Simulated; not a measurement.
# Slab bands of Au(111)-(√3×√3)R30°-Sb surface alloy

Aim: the slab bands of Au(111)-(√3×√3)R30°-Sb surface alloy, with their weight on the outer layers.

Program: an electronic-structure code. Level of theory: plane-wave DFT, PBEsol, built-in PAW, in the first sound run; inputs show where later runs differ. Results are calculated unless marked as measured.

## 1. The structure

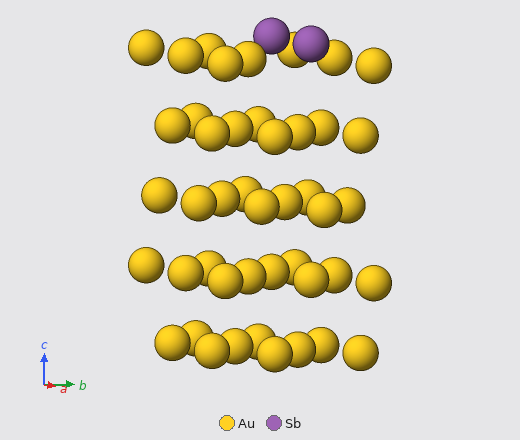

The starting structure, seen from the side, with the c axis up (gold yellow, antimony purple). 2×1×1 cells are drawn. Some periodic images of atoms are drawn too.

The cell holds 15 atoms: 14 Au and 1 Sb. Cell: a = 4.997 Å, b = 4.997 Å, c = 28.022 Å, α = 90.0°, β = 90.0°, γ = 60.0°. Vacuum lies along c.

Coordinates:

```cif
data_structure
_symmetry_space_group_name_H-M 'P 1'
_symmetry_Int_Tables_number 1
_cell_length_a 4.9970
_cell_length_b 4.9970
_cell_length_c 28.0224
_cell_angle_alpha 90.000
_cell_angle_beta 90.000
_cell_angle_gamma 60.000
_cell_volume 605.96
loop_
_atom_site_label
_atom_site_type_symbol
_atom_site_fract_x
_atom_site_fract_y
_atom_site_fract_z
_atom_site_occupancy
Au1 Au 0.00000 0.33333 0.32117 1
Au2 Au 0.33333 0.66667 0.32117 1
Au3 Au 0.66667 0.00000 0.32117 1
Au4 Au 0.00000 0.00000 0.40523 1
Au5 Au 0.33333 0.33333 0.40523 1
Au6 Au 0.66667 0.66667 0.40523 1
Au7 Au 0.00000 0.66667 0.48929 1
Au8 Au 0.33333 0.00000 0.48929 1
Au9 Au 0.66667 0.33333 0.48929 1
Au10 Au 0.00000 0.33333 0.57336 1
Au11 Au 0.33333 0.66667 0.57336 1
Au12 Au 0.66667 0.00000 0.57336 1
Au13 Au 0.00000 0.00000 0.65742 1
Au14 Au 0.33333 0.33333 0.65742 1
Sb15 Sb 0.66667 0.66667 0.67883 1
```

## 2. Relaxing the slab

The structure is relaxed first, because levels and dipoles at a surface follow the positions of the outer atoms.

The input, input.yaml:

```yaml
crystal:
  lattice:
    - [4.9969590753, 0.0, 0.0]
    - [2.4984795376, 4.3274935009, 0.0]
    - [0.0, 0.0, 28.0223563932]
  atoms:
    - { symbol: Au, position: [0.0, 0.33333333, 0.3211721339] }
    - { symbol: Au, position: [0.33333333, 0.66666667, 0.3211721339] }
    - { symbol: Au, position: [0.66666667, 0.0, 0.3211721339] }
    - { symbol: Au, position: [0.0, 0.0, 0.4052331981] }
    - { symbol: Au, position: [0.33333333, 0.33333333, 0.4052331981] }
    - { symbol: Au, position: [0.66666667, 0.66666667, 0.4052331981] }
    - { symbol: Au, position: [0.0, 0.66666667, 0.4892942622] }
    - { symbol: Au, position: [0.33333333, 0.0, 0.4892942622] }
    - { symbol: Au, position: [0.66666667, 0.33333333, 0.4892942622] }
    - { symbol: Au, position: [0.0, 0.33333333, 0.5733553263] }
    - { symbol: Au, position: [0.33333333, 0.66666667, 0.5733553263] }
    - { symbol: Au, position: [0.66666667, 0.0, 0.5733553263] }
    - { symbol: Au, position: [0.0, 0.0, 0.6574163905] }
    - { symbol: Au, position: [0.33333333, 0.33333333, 0.6574163905] }
    - { symbol: Sb, position: [0.66666667, 0.66666667, 0.6788278661] }
kpoints:
  mp_grid: { grid: [12, 12, 1] }
hamiltonian:
  xc: pbesol
scf:
  occupations: { method: fermi_dirac, width: 0.1 }
  convergence: { dr2_threshold: 1.0e-08 }
efield:
  axis: 3
  dipole_correction: true
  ramp_position: 0.97
  ramp_width: 0.06
relax:
  f_tol: 0.01
  max_steps: 60
  constraints: [{ sites: [0, 1, 2, 3, 4, 5] }]
output:
  write_potential: true
  write_density: true
  volumetric_format: npy
```

Command:

```bash
> dft run input.yaml --threads 8 --pin off --max-ram 12288MiB --backend cpu --events-out ev --progress --plain --runs-dir out
```

Numbers of over 12 decimals in the logs are rounded to 6 here.

Log:

```text
Engine: dft, aarch64-unknown-linux-gnu
Pseudopotentials: kind: paw
Pseudopotential: Au, paw, valence charge 19, recommended cutoff 420 eV (normal), Au.paw
Pseudopotential: Sb, paw, valence charge 15, recommended cutoff 420 eV (normal), Sb.paw
Functional definition: PBEsol
  exchange = pbesol_x
  correlation = pbesol_c
Crystal: 15 atoms, lattice volume = 605.964 Å³
Basis set: ecut = 420 eV, 11883 PW (Γ), exchange–correlation on 72×72×384 points (8 copies of the dense FFT grid, shifted against one another)
Bands: 169, of which v1, the nominal top of the filled ones, is band 141 counted from 1 (140 counted from 0)
Symmetry: 6 space group operations
Space group: P31m (ITA 157), of the structure as read, at distance tolerance 8.5e-5 Å
k-points: 19 of 144 (time reversal used)
Non-local potential: Au, projectors of the file, l = 0: 3, l = 1: 2, l = 2: 2, l = 3: 1
Non-local potential: Sb, projectors of the file, l = 0: 2, l = 1: 2, l = 2: 2, l = 3: 2
PAW form: soft (Blöchl's): semilocal exchange-correlation on the pseudo side does not see the compensation charge
PAW frozen core: Au, regenerated for the run's functional, and the local potential with it (the file was generated under x = pbe(κ = 0.804, μ = 0.219515), c = pbe(β = 0.066725))
PAW frozen core: Sb, regenerated for the run's functional, and the local potential with it (the file was generated under x = pbe(κ = 0.804, μ = 0.219515), c = pbe(β = 0.066725))
PAW one-centre angular grid: Au, 590 points (default); XC on 64 Gauss nodes
PAW one-centre angular grid: Sb, 590 points (default); XC on 64 Gauss nodes
Initial density: superposition of atomic densities (neutral atoms: chi_scale 0, normalization atom), corrected by the library's trained network
Initial wavefunctions: pseudopotential atomic-orbital guess
Functional: x = pbesol(κ = 0.804, μ = 0.123457), c = pbesol(β = 0.046)
SCF iter   1: F=—  HF=-188505.363884 eV  |F-HF|=—  |Δ(HF+E_count)|=         —  Δρ=5.00e-3  dr2=1.41e0  ethr=1.77e-3  p=0.036 e·Å  D=1.09e-2 V/Å  ΔV_dip=-0.30 eV  dr2_dipole=2.67e-1  V_vac-E_F(+/−)=4.46/4.76 eV  ⟨swp⟩=7.4  Hψ=13209  notcnv=0  defer=200
efield: sawtooth ramp at fractional position 0.9700 (set: `efield.ramp_position`, or a place that a band, a saddle search or an elastic batch's reference lends), width 0.0600; the density the first Hamiltonian is built on has a dipole p = 0.036 e·Å; the dipole correction subtracts the counter field D = 1.09e-2 V/Å, which shifts the + side's vacuum level by -0.30 eV against the − side's; the planar-averaged density in the ramp window peaks in size at 7.3e-6 e/Å³
preconditioner: auto → LDOS  [metal: Δε(μ)=0.015 eV  Ē_g=8.955 eV  σ=0.100 eV  W_gap=0.04  n_scr=122 (ndim 8)  ℏωp=19.0 eV  f_vac=0.530  D(μ)=5.61/eV (n_scr^D=10)  β→1.0]
SCF iter   2: F=—  HF=-188505.331362 eV  |F-HF|=—  |Δ(HF+E_count)|=   3.25e-2  Δρ=3.87e-3  dr2=1.09e-1  ethr=5.02e-4  p=0.086 e·Å  D=2.56e-2 V/Å  ΔV_dip=-0.72 eV  dr2_dipole=1.25e-3  V_vac-E_F(+/−)=4.57/5.29 eV  ⟨swp⟩=2.5  Hψ=5096  notcnv=0  defer=317
SCF iter   3: F=—  HF=-188505.309563 eV  |F-HF|=—  |Δ(HF+E_count)|=   2.18e-2  Δρ=1.40e-3  dr2=2.35e-2  ethr=3.87e-5  p=0.082 e·Å  D=2.45e-2 V/Å  ΔV_dip=-0.69 eV  dr2_dipole=1.71e-3  V_vac-E_F(+/−)=4.53/5.21 eV  ⟨swp⟩=2.8  Hψ=6151  notcnv=0  defer=317
SCF iter   4: F=—  HF=-188505.305235 eV  |F-HF|=—  |Δ(HF+E_count)|=   4.33e-3  Δρ=3.97e-4  dr2=2.18e-3  ethr=8.35e-6  p=0.086 e·Å  D=2.56e-2 V/Å  ΔV_dip=-0.72 eV  dr2_dipole=2.92e-4  V_vac-E_F(+/−)=4.54/5.26 eV  ⟨swp⟩=2.1  Hψ=4361  notcnv=0  defer=317
SCF iter   5: F=—  HF=-188505.304837 eV  |F-HF|=—  |Δ(HF+E_count)|=   3.98e-4  Δρ=6.43e-5  dr2=8.34e-5  ethr=7.76e-7  p=0.087 e·Å  D=2.61e-2 V/Å  ΔV_dip=-0.73 eV  dr2_dipole=1.99e-5  V_vac-E_F(+/−)=4.54/5.27 eV  ⟨swp⟩=2.0  Hψ=4388  notcnv=0  defer=317
SCF iter   6: F=—  HF=-188505.304814 eV  |F-HF|=—  |Δ(HF+E_count)|=   2.32e-5  Δρ=1.67e-5  dr2=3.12e-6  ethr=2.97e-8  p=0.088 e·Å  D=2.63e-2 V/Å  ΔV_dip=-0.74 eV  dr2_dipole=7.66e-7  V_vac-E_F(+/−)=4.54/5.28 eV  ⟨swp⟩=2.1  Hψ=5568  notcnv=0  defer=317
SCF iter   7: F=—  HF=-188505.304997 eV  |F-HF|=—  |Δ(HF+E_count)|=   1.83e-4  Δρ=7.52e-6  dr2=4.93e-7  ethr=1.11e-9  p=0.088 e·Å  D=2.63e-2 V/Å  ΔV_dip=-0.74 eV  dr2_dipole=4.90e-8  V_vac-E_F(+/−)=4.54/5.28 eV  ⟨swp⟩=2.8  Hψ=6284  notcnv=0  defer=301
SCF iter   8: F=—  HF=-188505.304997 eV  |F-HF|=—  |Δ(HF+E_count)|=   2.60e-8  Δρ=2.36e-6  dr2=1.14e-7  ethr=1.75e-10  p=0.088 e·Å  D=2.64e-2 V/Å  ΔV_dip=-0.74 eV  dr2_dipole=2.60e-8  V_vac-E_F(+/−)=4.54/5.28 eV  ⟨swp⟩=2.6  Hψ=5052  notcnv=0  defer=301
SCF iter   9: F=-188505.304997 eV  HF=-188505.304997 eV  |F-HF|=8.55e-8  |Δ(HF+E_count)|=   2.39e-8  Δρ=9.93e-7  dr2=7.66e-9  ethr=3.56e-12  p=0.088 e·Å  D=2.64e-2 V/Å  ΔV_dip=-0.74 eV  dr2_dipole=1.04e-9  V_vac-E_F(+/−)=4.54/5.28 eV  ⟨swp⟩=9.0  Hψ=23330  notcnv=0
SCF 1 converged in 9 iterations: F = -188505.304997 eV  dr2 = 7.66e-9
  greatest PAW one-centre occupation: 1.001 electrons in one spin orbital (limit 2), on the Au atom at site 8 (counted from 0), in its partial waves of l = 0
relax step   1: F+E_penalty+E_count = -188505.30499664 eV  Δ(F+E_penalty+E_count) = +0.000e0 eV  max|allowed force component| = 2.720e-1 eV/Å  Δτ_max = 0.0000 Å  (9 SCF iters, accepted)
Initial density: handed on by an earlier stage of this run
Initial wavefunctions: those handed on with the density
iter 1 solved again at ethr=1.35e-5 eV; its pass at ethr=3.10e-3 eV (dr2=3.79e-2 eV) is discarded
SCF iter   1: F=—  HF=-188505.347990 eV  |F-HF|=—  |Δ(HF+E_count)|=         —  Δρ=2.05e-3  dr2=1.77e-2  ethr=1.35e-5  p=0.088 e·Å  D=2.64e-2 V/Å  ΔV_dip=-0.74 eV  dr2_dipole=3.46e-3  V_vac-E_F(+/−)=4.53/5.27 eV  ⟨swp⟩=2.0  Hψ=12247  notcnv=0  defer=309
efield: sawtooth ramp at fractional position 0.9700 (set: `efield.ramp_position`, or a place that a band, a saddle search or an elastic batch's reference lends), width 0.0600; the density the first Hamiltonian is built on has a dipole p = 0.088 e·Å; the dipole correction subtracts the counter field D = 2.64e-2 V/Å, which shifts the + side's vacuum level by -0.74 eV against the − side's; the planar-averaged density in the ramp window peaks in size at 3.3e-6 e/Å³
preconditioner: auto → LDOS  [metal: Δε(μ)=0.014 eV  Ē_g=9.103 eV  σ=0.100 eV  W_gap=0.04  n_scr=122 (ndim 8)  ℏωp=19.0 eV  f_vac=0.534  D(μ)=5.19/eV (n_scr^D=10)  β→1.0]
[...]
SCF 3 converged in 8 iterations: F = -188505.383601 eV  dr2 = 7.31e-9
relax step   3: F+E_penalty+E_count = -188505.38360087 eV  Δ(F+E_penalty+E_count) = -3.793e-2 eV  max|allowed force component| = 1.449e-1 eV/Å  Δτ_max = 0.1944 Å  (8 SCF iters, accepted)
[...]
relax step   4: F+E_penalty+E_count = -188505.39823111 eV  Δ(F+E_penalty+E_count) = -1.463e-2 eV  max|allowed force component| = 6.512e-2 eV/Å  Δτ_max = 0.0884 Å  (8 SCF iters, accepted)
[...]
relax step   5: F+E_penalty+E_count = -188505.39917585 eV  Δ(F+E_penalty+E_count) = -9.447e-4 eV  max|allowed force component| = 2.342e-2 eV/Å  Δτ_max = 0.0393 Å  (7 SCF iters, accepted)
SCF iter   1: F=—  HF=-188505.399210 eV  |F-HF|=—  |Δ(HF+E_count)|=         —  Δρ=1.15e-4  dr2=7.00e-5  ethr=3.58e-7  p=0.072 e·Å  D=2.15e-2 V/Å  ΔV_dip=-0.60 eV  dr2_dipole=6.22e-7  V_vac-E_F(+/−)=4.68/5.29 eV  ⟨swp⟩=3.0  Hψ=7205  notcnv=0  defer=314
efield: sawtooth ramp at fractional position 0.9700 (set: `efield.ramp_position`, or a place that a band, a saddle search or an elastic batch's reference lends), width 0.0600; the density the first Hamiltonian is built on has a dipole p = 0.072 e·Å; the dipole correction subtracts the counter field D = 2.15e-2 V/Å, which shifts the + side's vacuum level by -0.60 eV against the − side's; the planar-averaged density in the ramp window peaks in size at 1.1e-5 e/Å³
preconditioner: auto → LDOS  [metal: Δε(μ)=0.004 eV  Ē_g=9.151 eV  σ=0.100 eV  W_gap=0.01  n_scr=122 (ndim 8)  ℏωp=19.0 eV  f_vac=0.536  D(μ)=4.79/eV (n_scr^D=10)  β→1.0]
SCF iter   2: F=—  HF=-188505.399178 eV  |F-HF|=—  |Δ(HF+E_count)|=   3.18e-5  Δρ=7.70e-5  dr2=8.76e-5  ethr=2.49e-8  p=0.072 e·Å  D=2.15e-2 V/Å  ΔV_dip=-0.60 eV  dr2_dipole=2.20e-6  V_vac-E_F(+/−)=4.68/5.29 eV  ⟨swp⟩=3.0  Hψ=7055  notcnv=0  defer=314
SCF iter   3: F=—  HF=-188505.399155 eV  |F-HF|=—  |Δ(HF+E_count)|=   2.33e-5  Δρ=2.04e-5  dr2=7.81e-6  ethr=2.49e-8  p=0.073 e·Å  D=2.17e-2 V/Å  ΔV_dip=-0.61 eV  dr2_dipole=4.54e-7  V_vac-E_F(+/−)=4.68/5.29 eV  ⟨swp⟩=2.1  Hψ=5347  notcnv=0  defer=314
SCF iter   4: F=—  HF=-188505.399304 eV  |F-HF|=—  |Δ(HF+E_count)|=   1.50e-4  Δρ=5.36e-6  dr2=4.56e-7  ethr=2.78e-9  p=0.072 e·Å  D=2.16e-2 V/Å  ΔV_dip=-0.61 eV  dr2_dipole=3.61e-8  V_vac-E_F(+/−)=4.68/5.29 eV  ⟨swp⟩=2.9  Hψ=5341  notcnv=0  defer=314
SCF iter   5: F=—  HF=-188505.399304 eV  |F-HF|=—  |Δ(HF+E_count)|=   5.29e-8  Δρ=1.11e-6  dr2=1.51e-8  ethr=1.62e-10  p=0.072 e·Å  D=2.16e-2 V/Å  ΔV_dip=-0.61 eV  dr2_dipole=1.79e-9  V_vac-E_F(+/−)=4.68/5.29 eV  ⟨swp⟩=2.5  Hψ=5491  notcnv=0  defer=314
SCF iter   6: F=-188505.399304 eV  HF=-188505.399304 eV  |F-HF|=3.26e-9  |Δ(HF+E_count)|=   1.97e-8  Δρ=5.67e-7  dr2=3.82e-9  ethr=3.56e-12  p=0.072 e·Å  D=2.16e-2 V/Å  ΔV_dip=-0.61 eV  dr2_dipole=2.33e-11  V_vac-E_F(+/−)=4.68/5.29 eV  ⟨swp⟩=10.1  Hψ=21902  notcnv=0
SCF 6 converged in 6 iterations: F = -188505.399304 eV  dr2 = 3.82e-9
relax step   6: F+E_penalty+E_count = -188505.39930418 eV  Δ(F+E_penalty+E_count) = -1.283e-4 eV  max|allowed force component| = 2.541e-3 eV/Å  Δτ_max = 0.0092 Å  (6 SCF iters, accepted)
NSCF: frozen V_eff on 19 k-points
the band table was solved once a step of the walk had ended and its energy, with any forces and stress, was formed, with the checks that follow a solve (16446 applications of the Hamiltonian). They found nothing against the state; the energy, forces and stress were not computed again (output.eigenvalues in the input reference)
WARN: The output density's exchange-correlation potential varies sharply where the density is thin. Do not read a vacuum level from v_tot or v_xc, or from such a field of the output density. On a cell that repeats whose density bears no net charge and no dipole along the vacuum's axis use v_es (v_loc + v_h of the components); under efield.dipole_correction with no amplitude use v_es + v_field, which holds any externa [...]
SCF converged after 6 iterations
Free energy (F): -188505.399304 eV
Harris-Foulkes:  -188505.399304 eV  (|F-HF|=3.26e-9)
Internal energy: -188505.241488 eV  (E = F + TS)
E sigma→0 (E₀):  -188505.320396 eV
Entropy (-TS):   -0.157816 eV (-10.521 meV/atom)
Fermi energy:    5.761339 eV
Dipole field:    D = 0.021633 V/Å  (p = 0.072444 e·Å, saw-weighted, corrected)
Work function:   Φ+ = 4.6796 eV   Φ− = 5.2858 eV
Levels:          The Fermi level and band energies are counted from a zero that moves with the ramp; work functions are not
--- Per-component energies (eV) ---
  E_band       = -7063.068194
  E_kinetic    = 8670.657516
  E_local      = -552450.555906  (includes V_loc(G=0)·N_el)
  E_nonlocal   = 1451.541258
  E_hartree    = 272393.330809
  E_xc         = -3305.665550
  E_vxc        = -3935.612753  (∫ρ·V_xc dr)
  E_paw        = -138421.334192  (= ΣΔE_a)
  E_vpaw       = -5587.872025  (= ΣTr[D̂ρ^β])
  E_aug_tail   = 0.019915  (compensation charges beyond the density's cutoff)
  E_efield     = 0.000784  (sawtooth field / dipole correction)
  E_vefield    = 2.092208  (∫n·V_field dr)
  E_ewald      = 223152.099314
  E_core_change = 4.664564  (= ΣΔE_core)
  E_smearing   = -0.157816  (= −TS)
  E_closure    = -0.000000  (closes the sum)
  Σ components = -188505.399304   (vs F -188505.399304, Δ=0.00e0)
--- Forces (eV/Å), atoms counted from 1 ---
  atom   1  Au     0.00923908    -0.01600255    -0.07306804
  atom   2  Au    -0.01847816    -0.00000000    -0.07306804
  atom   3  Au     0.00923908     0.01600255    -0.07306804
  atom   4  Au    -0.00000000    -0.00000000     0.03065832
  atom   5  Au     0.00000000    -0.00000000     0.03065832
  atom   6  Au     0.00000000     0.00000000     0.15763611
  atom   7  Au    -0.00102454    -0.00000000     0.00050384
  atom   8  Au     0.00051227    -0.00088727     0.00050384
  atom   9  Au     0.00051227     0.00088727     0.00050384
  atom  10  Au    -0.00127067     0.00220086    -0.00035135
  atom  11  Au     0.00254134     0.00000000    -0.00035135
  atom  12  Au    -0.00127067    -0.00220086    -0.00035135
  atom  13  Au     0.00000000     0.00000000     0.00012706
  atom  14  Au     0.00000000    -0.00000000     0.00012706
  atom  15  Sb     0.00000000     0.00000000    -0.00044210
  max |Σ_I F_I| component: 1.81e-5 eV/Å
--- Band table (eV; the first three rows and the last of 19) ---
  k-point 0: bands = [... 137 lower, 5.2871, 7.0519, 7.0519, 7.9514, 7.9514, 8.1953, 8.5516, 8.6556, ... 24 higher]
  k-point 1: bands = [... 137 lower, 5.5091, 6.5270, 6.6184, 7.5870, 7.7270, 8.1720, 8.3019, 8.4382, ... 24 higher]
  k-point 2: bands = [... 137 lower, 5.7957, 5.9272, 6.0074, 6.6300, 7.4379, 7.6171, 7.7682, 8.1417, ... 24 higher]
  k-point 18: bands = [... 137 lower, 3.8478, 3.8478, 3.8762, 4.8604, 5.3797, 5.3797, 6.4898, 7.3165, ... 24 higher]
--- Relaxed structure (6 steps of the walk, 6 accepted, 0 SCFs on fresh bases) ---
  F+E_penalty+E_count = -188505.39930418 eV   max|allowed force component| = 2.541e-3 eV/Å
  atoms:
    - { symbol: Au, position: [1.6666666935449825e-9, 0.333333, 0.3211721339] }
    - { symbol: Au, position: [0.333333, 0.666667, 0.3211721339] }
    - { symbol: Au, position: [0.666667, 1.666666673807684e-9, 0.3211721339] }
    - { symbol: Au, position: [0.0, 0.0, 0.405233] }
    - { symbol: Au, position: [0.333333, 0.333333, 0.405233] }
    - { symbol: Au, position: [0.666667, 0.666667, 0.405233] }
    - { symbol: Au, position: [0.00182804, 0.666667, 0.489042] }
    - { symbol: Au, position: [0.331505, 0.00182804, 0.489042] }
    - { symbol: Au, position: [0.666667, 0.331505, 0.489042] }
    - { symbol: Au, position: [-0.00216831, 0.335502, 0.573571] }
    - { symbol: Au, position: [0.335502, 0.666667, 0.573571] }
    - { symbol: Au, position: [0.666667, -0.00216831, 0.573571] }
    - { symbol: Au, position: [4.379872364558259e-19, -8.759744729028788e-19, 0.661072] }
    - { symbol: Au, position: [0.333333, 0.333333, 0.661072] }
    - { symbol: Sb, position: [0.666667, 0.666667, 0.663770] }
```

It took 4.7 min on 8 threads of Arm Neoverse N1, shared host; peak memory 4.4 GiB; 37 min of CPU time.

Step by step:

| step | energy less that of the first step (eV) | largest force component (eV/Å) |
| --- | --- | --- |
| 1 | 0.0000 | 0.2720 |
| 2 | -0.0407 | 0.2419 |
| 3 | -0.0786 | 0.1449 |
| 4 | -0.0932 | 0.0651 |
| 5 | -0.0942 | 0.0234 |
| 6 | -0.0943 | 0.0025 |

The run keeps the 6 symmetry operations that it works with, so distortions that break them were not tested.

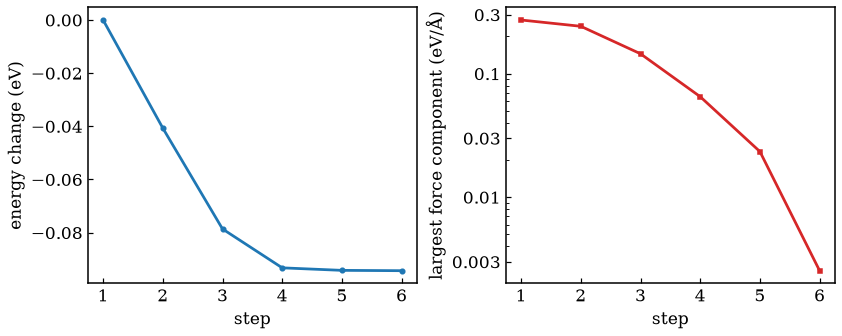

Energy and largest force along the relaxation.

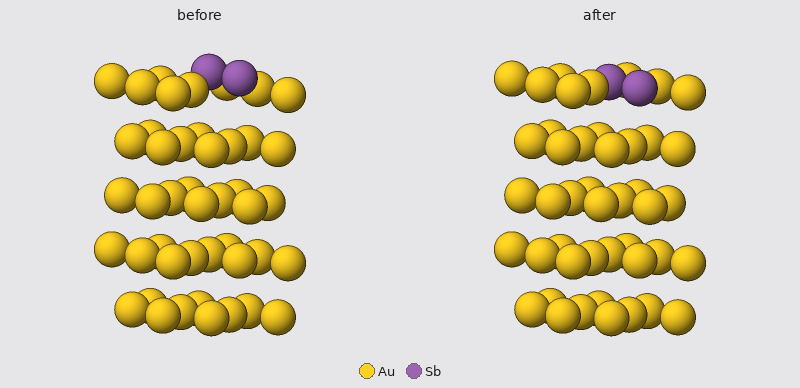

The structure before and after the relaxation, drawn at the same scale.

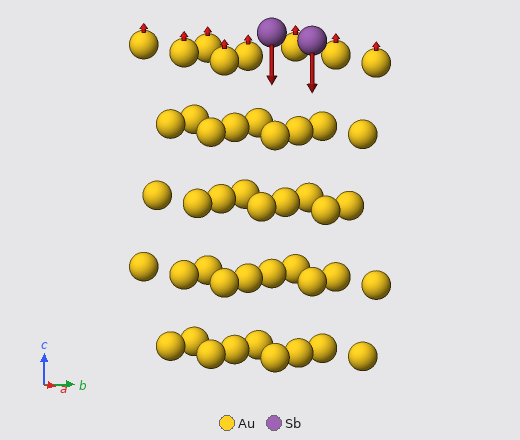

Displacements in the relaxation, exaggerated; the longest in the cell stands for 0.42 Å. 2×1×1 cells are drawn. Some periodic images of atoms are drawn too.

The atoms that moved most (Å):

| atom | dx | dy | dz | length |
| --- | --- | --- | --- | --- |
| Sb15 | 0.000 | 0.000 | -0.422 | 0.422 |
| Au14 | 0.000 | 0.000 | 0.102 | 0.102 |
| Au13 | 0.000 | 0.000 | 0.102 | 0.102 |
| Au10 | -0.005 | 0.009 | 0.006 | 0.012 |
| Au11 | 0.011 | 0.000 | 0.006 | 0.012 |
| Au12 | -0.005 | -0.009 | 0.006 | 0.012 |
| Au7 | 0.009 | 0.000 | -0.007 | 0.012 |
| Au8 | -0.005 | 0.008 | -0.007 | 0.012 |

This step gave:

| Property | Result |
| --- | --- |
| energy at zero smearing | -188505.3204 eV |
| work function, upper face | 4.680 eV |
| work function, lower face | 5.286 eV |
| dipole along the normal | 0.07244 e·Å |
| step between the vacuum levels | -0.6062 eV |

The relaxation took 6 steps and lowered the energy by 0.094 eV; the largest force on the free atoms ends at 0.0025 eV/Å.

The work function of the upper face is 4.68 eV.

(Continued in part 2 of 3.)

[Logs are printed without paths, hosts, clocks, repeated set-up lines and the standing remarks that a program may print on its own settings, such as how far it seeks lower states.]

[Hosts, paths, dates, database ids (printed as entryN), source tags and the programs' standing remarks are cut or masked in the printed files.]

[Maps of the electrostatic potential energy from the program leave out the sawtooth potential of an applied field or a dipole correction, so their vacuum need not be flat; planar profiles and work functions include it.]
